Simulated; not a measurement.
Molecular dynamics, with input and output: GeSiH8 (part 1 of 5)

System: GeSiH8.
Method: RHF/def2-SVP.

It belongs to a series of runs on one base structure; here: dynamics from the highest image of the converged band. Figures and captions count atoms from 1; the log counts them from 0 in places.

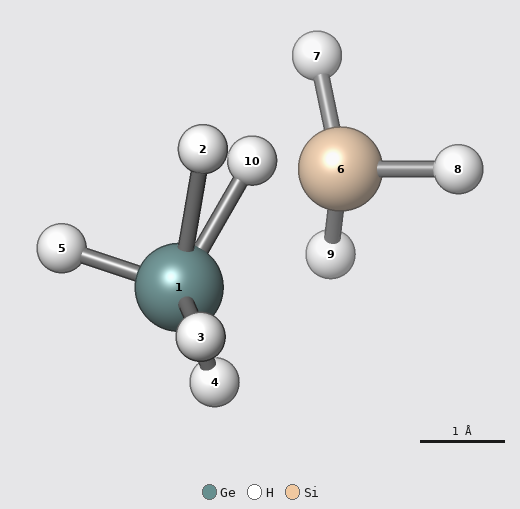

The input geometry (ball-and-stick view, seen at a tilt; atoms are numbered from 1 in the order of the input). Sticks mark near contacts.

**The input**
```yaml
crystal:
  periodic: [false, false, false]
  atoms:
    - { symbol: Ge, position_ang: [-0.017851, 0.108429, -0.124353] }
    - { symbol: H, position_ang: [0.102118, -1.145644, 1.220266] }
    - { symbol: H, position_ang: [1.308694, 0.662532, 0.413054] }
    - { symbol: H, position_ang: [-0.715926, 1.333957, -0.783401] }
    - { symbol: H, position_ang: [-0.015904, -1.032712, -1.137229] }
    - { symbol: Si, position_ang: [-2.650888, 0.097363, 1.219066] }
    - { symbol: H, position_ang: [-3.448778, -1.14799, 1.395983] }
    - { symbol: H, position_ang: [-2.689396, 0.849785, 2.504565] }
    - { symbol: H, position_ang: [-3.279818, 0.933169, 0.163647] }
    - { symbol: H, position_ang: [-0.855456, -0.658889, 1.201202] }
basis:
  gaussian: { orbitals: def2-SVP }
hamiltonian:
  xc: hf
md:
  timestep: 0.5
  n_steps: 200
  ensemble: nve
  temperature: 100.0
  initial_velocities: maxwell_boltzmann
  seed: 3358
```

Run as:
```bash
dft run input.yaml --threads 1 --pin off --max-ram 2048MiB --backend cpu --events-out ev --progress --plain --runs-dir out
```

**What the program printed**
```
Engine: dft, aarch64-unknown-linux-gnu
Functional definition: HF
  exchange = exact_x
  correlation = 0
964 factors; integrals over basis functions are off by at most 2.9e-4 eV
mean field evaluation 1: about -64446.0712 eV, gradient 1.6e1 eV
mean field evaluation 2: about -64446.0921 eV, gradient 1.6e1 eV
mean field evaluation 4: about -64447.2680 eV, gradient 2.7e0 eV
mean field evaluation 8: about -64447.2854 eV, gradient 9.1e-2 eV
mean field -64447.28549008 eV, -2368.3940578215 hartree, gradient 8.4e-6 eV, S^2 0.000000; 0 other end points of the search recorded, 0 dependent functions left out
the calculation of the forces begins
reference -64447.28549008 eV, -2368.3940578215 hartree; 27, 27 occupied and 63, 63 virtual orbitals, 964 factors
md step     0: t =     0.00 fs  T =   100.0 K  F+E_penalty+E_count = -64447.28549008 eV  E_kin = 0.103408 eV  conserved = -64447.18208208 eV  (34 SCF iters)
these checks for a lower state are left out or cut short: starts, cluster_reference, orbital_swaps, neighbouring_geometries, increment
964 factors; integrals over basis functions are off by at most 2.9e-4 eV
mean field evaluation 16: about -64447.2843 eV, gradient 8.7e-5 eV
mean field -64447.28428600 eV, -2368.3940135723 hartree, gradient 1.8e-5 eV, S^2 0.000000; 0 other end points of the search recorded, 0 dependent functions left out
the calculation of the forces begins
reference -64447.28428600 eV, -2368.3940135723 hartree; 27, 27 occupied and 63, 63 virtual orbitals, 964 factors
md step     1: t =     0.50 fs  T =    98.8 K  F+E_penalty+E_count = -64447.28428600 eV  E_kin = 0.102214 eV  conserved = -64447.18207215 eV  (33 SCF iters)
[... from here on the SCF iterations and repeated set-up lines of each step are left out, up to the last step ...]
md step     2: t =     1.00 fs  T =    95.5 K  F+E_penalty+E_count = -64447.28079136 eV  E_kin = 0.098749 eV  conserved = -64447.18204225 eV  (33 SCF iters)
md step     3: t =     1.50 fs  T =    90.4 K  F+E_penalty+E_count = -64447.27548042 eV  E_kin = 0.093485 eV  conserved = -64447.18199562 eV  (27 SCF iters)
md step     4: t =     2.00 fs  T =    84.3 K  F+E_penalty+E_count = -64447.26909198 eV  E_kin = 0.087155 eV  conserved = -64447.18193691 eV  (26 SCF iters)
md step     5: t =     2.50 fs  T =    78.0 K  F+E_penalty+E_count = -64447.26255276 eV  E_kin = 0.080681 eV  conserved = -64447.18187210 eV  (26 SCF iters)
md step     6: t =     3.00 fs  T =    72.6 K  F+E_penalty+E_count = -64447.25688922 eV  E_kin = 0.075083 eV  conserved = -64447.18180598 eV  (27 SCF iters)
md step     7: t =     3.50 fs  T =    69.1 K  F+E_penalty+E_count = -64447.25315606 eV  E_kin = 0.071416 eV  conserved = -64447.18174014 eV  (27 SCF iters)
md step     8: t =     4.00 fs  T =    68.4 K  F+E_penalty+E_count = -64447.25240940 eV  E_kin = 0.070737 eV  conserved = -64447.18167220 eV  (27 SCF iters)
md step     9: t =     4.50 fs  T =    71.7 K  F+E_penalty+E_count = -64447.25574661 eV  E_kin = 0.074152 eV  conserved = -64447.18159500 eV  (32 SCF iters)
md step    10: t =     5.00 fs  T =    80.2 K  F+E_penalty+E_count = -64447.26442592 eV  E_kin = 0.082929 eV  conserved = -64447.18149712 eV  (32 SCF iters)
md step    11: t =     5.50 fs  T =    95.4 K  F+E_penalty+E_count = -64447.28005751 eV  E_kin = 0.098692 eV  conserved = -64447.18136557 eV  (30 SCF iters)
md step    12: t =     6.00 fs  T =   119.6 K  F+E_penalty+E_count = -64447.30482284 eV  E_kin = 0.123629 eV  conserved = -64447.18119344 eV  (32 SCF iters)
md step    13: t =     6.50 fs  T =   155.3 K  F+E_penalty+E_count = -64447.34161369 eV  E_kin = 0.160619 eV  conserved = -64447.18099474 eV  (31 SCF iters)
md step    14: t =     7.00 fs  T =   206.0 K  F+E_penalty+E_count = -64447.39387443 eV  E_kin = 0.213044 eV  conserved = -64447.18083050 eV  (30 SCF iters)
md step    15: t =     7.50 fs  T =   274.6 K  F+E_penalty+E_count = -64447.46477318 eV  E_kin = 0.283929 eV  conserved = -64447.18084400 eV  (31 SCF iters)
md step    16: t =     8.00 fs  T =   361.6 K  F+E_penalty+E_count = -64447.55522580 eV  E_kin = 0.373949 eV  conserved = -64447.18127722 eV  (31 SCF iters)
md step    17: t =     8.50 fs  T =   462.5 K  F+E_penalty+E_count = -64447.66065992 eV  E_kin = 0.478283 eV  conserved = -64447.18237729 eV  (31 SCF iters)
md step    18: t =     9.00 fs  T =   564.9 K  F+E_penalty+E_count = -64447.76816028 eV  E_kin = 0.584136 eV  conserved = -64447.18402419 eV  (31 SCF iters)
md step    19: t =     9.50 fs  T =   652.3 K  F+E_penalty+E_count = -64447.85958767 eV  E_kin = 0.674494 eV  conserved = -64447.18509323 eV  (31 SCF iters)
md step    20: t =    10.00 fs  T =   720.7 K  F+E_penalty+E_count = -64447.92882981 eV  E_kin = 0.745231 eV  conserved = -64447.18359870 eV  (30 SCF iters)
md step    21: t =    10.50 fs  T =   800.4 K  F+E_penalty+E_count = -64448.00733326 eV  E_kin = 0.827645 eV  conserved = -64447.17968798 eV  (30 SCF iters)
md step    22: t =    11.00 fs  T =   944.6 K  F+E_penalty+E_count = -64448.15503019 eV  E_kin = 0.976752 eV  conserved = -64447.17827846 eV  (33 SCF iters)
md step    23: t =    11.50 fs  T =  1169.3 K  F+E_penalty+E_count = -64448.39128469 eV  E_kin = 1.209120 eV  conserved = -64447.18216514 eV  (29 SCF iters)
md step    24: t =    12.00 fs  T =  1424.3 K  F+E_penalty+E_count = -64448.65943224 eV  E_kin = 1.472832 eV  conserved = -64447.18660023 eV  (30 SCF iters)
md step    25: t =    12.50 fs  T =  1646.5 K  F+E_penalty+E_count = -64448.89019833 eV  E_kin = 1.702585 eV  conserved = -64447.18761341 eV  (29 SCF iters)
md step    26: t =    13.00 fs  T =  1813.4 K  F+E_penalty+E_count = -64449.06127474 eV  E_kin = 1.875238 eV  conserved = -64447.18603715 eV  (28 SCF iters)
md step    27: t =    13.50 fs  T =  1941.4 K  F+E_penalty+E_count = -64449.19144645 eV  E_kin = 2.007565 eV  conserved = -64447.18388169 eV  (28 SCF iters)
md step    28: t =    14.00 fs  T =  2059.4 K  F+E_penalty+E_count = -64449.31180504 eV  E_kin = 2.129572 eV  conserved = -64447.18223256 eV  (28 SCF iters)
md step    29: t =    14.50 fs  T =  2191.4 K  F+E_penalty+E_count = -64449.44751769 eV  E_kin = 2.266086 eV  conserved = -64447.18143185 eV  (28 SCF iters)
md step    30: t =    15.00 fs  T =  2349.2 K  F+E_penalty+E_count = -64449.61090997 eV  E_kin = 2.429302 eV  conserved = -64447.18160781 eV  (28 SCF iters)
md step    31: t =    15.50 fs  T =  2529.7 K  F+E_penalty+E_count = -64449.79876529 eV  E_kin = 2.615871 eV  conserved = -64447.18289464 eV  (28 SCF iters)
md step    32: t =    16.00 fs  T =  2712.8 K  F+E_penalty+E_count = -64449.99054922 eV  E_kin = 2.805261 eV  conserved = -64447.18528836 eV  (28 SCF iters)
md step    33: t =    16.50 fs  T =  2864.3 K  F+E_penalty+E_count = -64450.14997336 eV  E_kin = 2.961912 eV  conserved = -64447.18806149 eV  (27 SCF iters)
md step    34: t =    17.00 fs  T =  2949.2 K  F+E_penalty+E_count = -64450.23866516 eV  E_kin = 3.049681 eV  conserved = -64447.18898407 eV  (28 SCF iters)
md step    35: t =    17.50 fs  T =  2964.4 K  F+E_penalty+E_count = -64450.25077823 eV  E_kin = 3.065404 eV  conserved = -64447.18537427 eV  (28 SCF iters)
md step    36: t =    18.00 fs  T =  2965.9 K  F+E_penalty+E_count = -64450.24645316 eV  E_kin = 3.066956 eV  conserved = -64447.17949700 eV  (28 SCF iters)
md step    37: t =    18.50 fs  T =  3028.3 K  F+E_penalty+E_count = -64450.31080168 eV  E_kin = 3.131512 eV  conserved = -64447.17928929 eV  (28 SCF iters)
md step    38: t =    19.00 fs  T =  3154.1 K  F+E_penalty+E_count = -64450.44651163 eV  E_kin = 3.261613 eV  conserved = -64447.18489874 eV  (27 SCF iters)
md step    39: t =    19.50 fs  T =  3272.0 K  F+E_penalty+E_count = -64450.57190308 eV  E_kin = 3.383459 eV  conserved = -64447.18844365 eV  (28 SCF iters)
md step    40: t =    20.00 fs  T =  3326.4 K  F+E_penalty+E_count = -64450.62727538 eV  E_kin = 3.439742 eV  conserved = -64447.18753302 eV  (28 SCF iters)
md step    41: t =    20.50 fs  T =  3319.9 K  F+E_penalty+E_count = -64450.61781578 eV  E_kin = 3.433073 eV  conserved = -64447.18474310 eV  (28 SCF iters)
md step    42: t =    21.00 fs  T =  3287.6 K  F+E_penalty+E_count = -64450.58187707 eV  E_kin = 3.399617 eV  conserved = -64447.18226048 eV  (28 SCF iters)
md step    43: t =    21.50 fs  T =  3264.9 K  F+E_penalty+E_count = -64450.55699521 eV  E_kin = 3.376174 eV  conserved = -64447.18082107 eV  (28 SCF iters)
md step    44: t =    22.00 fs  T =  3273.9 K  F+E_penalty+E_count = -64450.56591771 eV  E_kin = 3.385428 eV  conserved = -64447.18048960 eV  (28 SCF iters)
md step    45: t =    22.50 fs  T =  3319.6 K  F+E_penalty+E_count = -64450.61394488 eV  E_kin = 3.432707 eV  conserved = -64447.18123791 eV  (28 SCF iters)
md step    46: t =    23.00 fs  T =  3390.4 K  F+E_penalty+E_count = -64450.68900545 eV  E_kin = 3.505940 eV  conserved = -64447.18306541 eV  (30 SCF iters)
md step    47: t =    23.50 fs  T =  3459.0 K  F+E_penalty+E_count = -64450.76253066 eV  E_kin = 3.576832 eV  conserved = -64447.18569848 eV  (28 SCF iters)
md step    48: t =    24.00 fs  T =  3489.0 K  F+E_penalty+E_count = -64450.79578147 eV  E_kin = 3.607910 eV  conserved = -64447.18787100 eV  (21 SCF iters)
md step    49: t =    24.50 fs  T =  3456.8 K  F+E_penalty+E_count = -64450.76154692 eV  E_kin = 3.574579 eV  conserved = -64447.18696819 eV  (22 SCF iters)
md step    50: t =    25.00 fs  T =  3384.6 K  F+E_penalty+E_count = -64450.68178107 eV  E_kin = 3.499986 eV  conserved = -64447.18179518 eV  (20 SCF iters)
md step    51: t =    25.50 fs  T =  3344.7 K  F+E_penalty+E_count = -64450.63640374 eV  E_kin = 3.458701 eV  conserved = -64447.17770319 eV  (21 SCF iters)
md step    52: t =    26.00 fs  T =  3387.5 K  F+E_penalty+E_count = -64450.68360783 eV  E_kin = 3.502910 eV  conserved = -64447.18069788 eV  (21 SCF iters)
md step    53: t =    26.50 fs  T =  3476.5 K  F+E_penalty+E_count = -64450.78119126 eV  E_kin = 3.595011 eV  conserved = -64447.18618020 eV  (20 SCF iters)
md step    54: t =    27.00 fs  T =  3537.9 K  F+E_penalty+E_count = -64450.84625830 eV  E_kin = 3.658467 eV  conserved = -64447.18779111 eV  (21 SCF iters)
md step    55: t =    27.50 fs  T =  3540.0 K  F+E_penalty+E_count = -64450.84651425 eV  E_kin = 3.660616 eV  conserved = -64447.18589789 eV  (21 SCF iters)
md step    56: t =    28.00 fs  T =  3501.5 K  F+E_penalty+E_count = -64450.80403854 eV  E_kin = 3.620837 eV  conserved = -64447.18320189 eV  (20 SCF iters)
md step    57: t =    28.50 fs  T =  3458.7 K  F+E_penalty+E_count = -64450.75776137 eV  E_kin = 3.576553 eV  conserved = -64447.18120822 eV  (20 SCF iters)
md step    58: t =    29.00 fs  T =  3440.9 K  F+E_penalty+E_count = -64450.73848916 eV  E_kin = 3.558204 eV  conserved = -64447.18028515 eV  (20 SCF iters)
md step    59: t =    29.50 fs  T =  3462.5 K  F+E_penalty+E_count = -64450.76093460 eV  E_kin = 3.580505 eV  conserved = -64447.18042912 eV  (21 SCF iters)
md step    60: t =    30.00 fs  T =  3521.1 K  F+E_penalty+E_count = -64450.82268984 eV  E_kin = 3.641051 eV  conserved = -64447.18163920 eV  (21 SCF iters)
md step    61: t =    30.50 fs  T =  3597.9 K  F+E_penalty+E_count = -64450.90436066 eV  E_kin = 3.720482 eV  conserved = -64447.18387852 eV  (20 SCF iters)
md step    62: t =    31.00 fs  T =  3660.1 K  F+E_penalty+E_count = -64450.97148313 eV  E_kin = 3.784874 eV  conserved = -64447.18660933 eV  (21 SCF iters)
md step    63: t =    31.50 fs  T =  3672.1 K  F+E_penalty+E_count = -64450.98523360 eV  E_kin = 3.797207 eV  conserved = -64447.18802688 eV  (19 SCF iters)
md step    64: t =    32.00 fs  T =  3622.5 K  F+E_penalty+E_count = -64450.93138401 eV  E_kin = 3.745914 eV  conserved = -64447.18547013 eV  (19 SCF iters)
md step    65: t =    32.50 fs  T =  3554.6 K  F+E_penalty+E_count = -64450.85548384 eV  E_kin = 3.675708 eV  conserved = -64447.17977571 eV  (20 SCF iters)
md step    66: t =    33.00 fs  T =  3542.9 K  F+E_penalty+E_count = -64450.84178736 eV  E_kin = 3.663672 eV  conserved = -64447.17811506 eV  (20 SCF iters)
md step    67: t =    33.50 fs  T =  3607.6 K  F+E_penalty+E_count = -64450.91360722 eV  E_kin = 3.730597 eV  conserved = -64447.18301016 eV  (20 SCF iters)
md step    68: t =    34.00 fs  T =  3687.6 K  F+E_penalty+E_count = -64451.00071641 eV  E_kin = 3.813289 eV  conserved = -64447.18742733 eV  (21 SCF iters)
md step    69: t =    34.50 fs  T =  3718.5 K  F+E_penalty+E_count = -64451.03270559 eV  E_kin = 3.845264 eV  conserved = -64447.18744189 eV  (21 SCF iters)
md step    70: t =    35.00 fs  T =  3690.3 K  F+E_penalty+E_count = -64451.00102041 eV  E_kin = 3.816048 eV  conserved = -64447.18497220 eV  (21 SCF iters)
md step    71: t =    35.50 fs  T =  3632.2 K  F+E_penalty+E_count = -64450.93836285 eV  E_kin = 3.755938 eV  conserved = -64447.18242506 eV  (20 SCF iters)
md step    72: t =    36.00 fs  T =  3580.0 K  F+E_penalty+E_count = -64450.88278829 eV  E_kin = 3.701992 eV  conserved = -64447.18079588 eV  (22 SCF iters)
md step    73: t =    36.50 fs  T =  3558.4 K  F+E_penalty+E_count = -64450.85996765 eV  E_kin = 3.679721 eV  conserved = -64447.18024676 eV  (21 SCF iters)
md step    74: t =    37.00 fs  T =  3576.2 K  F+E_penalty+E_count = -64450.87880542 eV  E_kin = 3.698049 eV  conserved = -64447.18075641 eV  (22 SCF iters)
md step    75: t =    37.50 fs  T =  3625.3 K  F+E_penalty+E_count = -64450.93113757 eV  E_kin = 3.748801 eV  conserved = -64447.18233682 eV  (26 SCF iters)
md step    76: t =    38.00 fs  T =  3681.8 K  F+E_penalty+E_count = -64450.99209416 eV  E_kin = 3.807248 eV  conserved = -64447.18484647 eV  (21 SCF iters)
md step    77: t =    38.50 fs  T =  3710.3 K  F+E_penalty+E_count = -64451.02407114 eV  E_kin = 3.836701 eV  conserved = -64447.18737056 eV  (20 SCF iters)
md step    78: t =    39.00 fs  T =  3680.3 K  F+E_penalty+E_count = -64450.99326693 eV  E_kin = 3.805679 eV  conserved = -64447.18758822 eV  (21 SCF iters)
md step    79: t =    39.50 fs  T =  3598.7 K  F+E_penalty+E_count = -64450.90471677 eV  E_kin = 3.721322 eV  conserved = -64447.18339445 eV  (20 SCF iters)
md step    80: t =    40.00 fs  T =  3527.7 K  F+E_penalty+E_count = -64450.82613535 eV  E_kin = 3.647921 eV  conserved = -64447.17821466 eV  (22 SCF iters)
md step    81: t =    40.50 fs  T =  3532.5 K  F+E_penalty+E_count = -64450.83221288 eV  E_kin = 3.652904 eV  conserved = -64447.17930860 eV  (22 SCF iters)
md step    82: t =    41.00 fs  T =  3600.0 K  F+E_penalty+E_count = -64450.90766996 eV  E_kin = 3.722725 eV  conserved = -64447.18494496 eV  (28 SCF iters)
md step    83: t =    41.50 fs  T =  3657.1 K  F+E_penalty+E_count = -64450.96956797 eV  E_kin = 3.781768 eV  conserved = -64447.18779984 eV  (27 SCF iters)
md step    84: t =    42.00 fs  T =  3657.0 K  F+E_penalty+E_count = -64450.96821889 eV  E_kin = 3.781643 eV  conserved = -64447.18657619 eV  (28 SCF iters)
md step    85: t =    42.50 fs  T =  3607.8 K  F+E_penalty+E_count = -64450.91459270 eV  E_kin = 3.730708 eV  conserved = -64447.18388460 eV  (28 SCF iters)
md step    86: t =    43.00 fs  T =  3544.1 K  F+E_penalty+E_count = -64450.84650987 eV  E_kin = 3.664881 eV  conserved = -64447.18162925 eV  (28 SCF iters)
md step    87: t =    43.50 fs  T =  3498.8 K  F+E_penalty+E_count = -64450.79844097 eV  E_kin = 3.618036 eV  conserved = -64447.18040483 eV  (29 SCF iters)
md step    88: t =    44.00 fs  T =  3490.7 K  F+E_penalty+E_count = -64450.78990089 eV  E_kin = 3.609647 eV  conserved = -64447.18025390 eV  (29 SCF iters)
md step    89: t =    44.50 fs  T =  3522.2 K  F+E_penalty+E_count = -64450.82336683 eV  E_kin = 3.642203 eV  conserved = -64447.18116347 eV  (29 SCF iters)
md step    90: t =    45.00 fs  T =  3579.2 K  F+E_penalty+E_count = -64450.88428198 eV  E_kin = 3.701148 eV  conserved = -64447.18313365 eV  (21 SCF iters)
md step    91: t =    45.50 fs  T =  3632.4 K  F+E_penalty+E_count = -64450.94204821 eV  E_kin = 3.756212 eV  conserved = -64447.18583584 eV  (21 SCF iters)
md step    92: t =    46.00 fs  T =  3645.2 K  F+E_penalty+E_count = -64450.95728953 eV  E_kin = 3.769415 eV  conserved = -64447.18787406 eV  (21 SCF iters)
md step    93: t =    46.50 fs  T =  3596.2 K  F+E_penalty+E_count = -64450.90533484 eV  E_kin = 3.718746 eV  conserved = -64447.18658843 eV  (21 SCF iters)
md step    94: t =    47.00 fs  T =  3512.8 K  F+E_penalty+E_count = -64450.81374669 eV  E_kin = 3.632507 eV  conserved = -64447.18124003 eV  (20 SCF iters)
md step    95: t =    47.50 fs  T =  3468.2 K  F+E_penalty+E_count = -64450.76417519 eV  E_kin = 3.586433 eV  conserved = -64447.17774186 eV  (21 SCF iters)
md step    96: t =    48.00 fs  T =  3505.4 K  F+E_penalty+E_count = -64450.80618420 eV  E_kin = 3.624854 eV  conserved = -64447.18133060 eV  (21 SCF iters)
md step    97: t =    48.50 fs  T =  3580.4 K  F+E_penalty+E_count = -64450.88899881 eV  E_kin = 3.702381 eV  conserved = -64447.18661750 eV  (21 SCF iters)
md step    98: t =    49.00 fs  T =  3620.6 K  F+E_penalty+E_count = -64450.93178358 eV  E_kin = 3.743968 eV  conserved = -64447.18781601 eV  (27 SCF iters)
md step    99: t =    49.50 fs  T =  3599.9 K  F+E_penalty+E_count = -64450.90831932 eV  E_kin = 3.722553 eV  conserved = -64447.18576638 eV  (21 SCF iters)
md step   100: t =    50.00 fs  T =  3539.9 K  F+E_penalty+E_count = -64450.84360661 eV  E_kin = 3.660488 eV  conserved = -64447.18311816 eV  (21 SCF iters)
md step   101: t =    50.50 fs  T =  3476.6 K  F+E_penalty+E_count = -64450.77633001 eV  E_kin = 3.595095 eV  conserved = -64447.18123456 eV  (22 SCF iters)
md step   102: t =    51.00 fs  T =  3438.2 K  F+E_penalty+E_count = -64450.73584415 eV  E_kin = 3.555422 eV  conserved = -64447.18042240 eV  (22 SCF iters)
md step   103: t =    51.50 fs  T =  3437.4 K  F+E_penalty+E_count = -64450.73526348 eV  E_kin = 3.554595 eV  conserved = -64447.18066888 eV  (21 SCF iters)
md step   104: t =    52.00 fs  T =  3470.4 K  F+E_penalty+E_count = -64450.77069290 eV  E_kin = 3.588717 eV  conserved = -64447.18197634 eV  (22 SCF iters)
md step   105: t =    52.50 fs  T =  3517.3 K  F+E_penalty+E_count = -64450.82141491 eV  E_kin = 3.637127 eV  conserved = -64447.18428781 eV  (22 SCF iters)
md step   106: t =    53.00 fs  T =  3544.4 K  F+E_penalty+E_count = -64450.85222240 eV  E_kin = 3.665240 eV  conserved = -64447.18698278 eV  (21 SCF iters)
md step   107: t =    53.50 fs  T =  3517.4 K  F+E_penalty+E_count = -64450.82542580 eV  E_kin = 3.637300 eV  conserved = -64447.18812576 eV  (20 SCF iters)
md step   108: t =    54.00 fs  T =  3429.4 K  F+E_penalty+E_count = -64450.73145256 eV  E_kin = 3.546325 eV  conserved = -64447.18512744 eV  (21 SCF iters)
md step   109: t =    54.50 fs  T =  3329.3 K  F+E_penalty+E_count = -64450.62215649 eV  E_kin = 3.442729 eV  conserved = -64447.17942703 eV  (21 SCF iters)
md step   110: t =    55.00 fs  T =  3290.9 K  F+E_penalty+E_count = -64450.58143945 eV  E_kin = 3.403044 eV  conserved = -64447.17839575 eV  (21 SCF iters)
md step   111: t =    55.50 fs  T =  3327.0 K  F+E_penalty+E_count = -64450.62393205 eV  E_kin = 3.440387 eV  conserved = -64447.18354530 eV  (22 SCF iters)
md step   112: t =    56.00 fs  T =  3373.0 K  F+E_penalty+E_count = -64450.67548267 eV  E_kin = 3.487905 eV  conserved = -64447.18757792 eV  (21 SCF iters)
```

Timing: the run behind this (10 atoms in its input) took 4.6 min (wall time) on one thread of Arm Neoverse V2, with a peak memory of 0.16 GiB. The host was shared, so the time is rough. The program was a development build.
